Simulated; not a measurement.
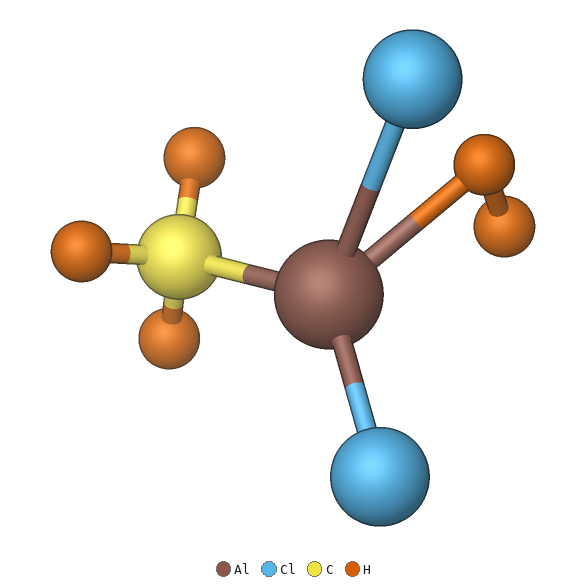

Source: calculation with the program.

Ball-and-stick drawing of a structure.

Geometry: start.

Describe the molecule.

Formula CH5AlCl2. Coordination, clear cases only: 1 C tetrahedral.

Timing: the PBE0-D4/def2-SVP run behind this (9 atoms in its input) took 79 s on 4 threads of Intel Xeon at 2.7 GHz. The host was shared, so the time is rough. The program was a development build.
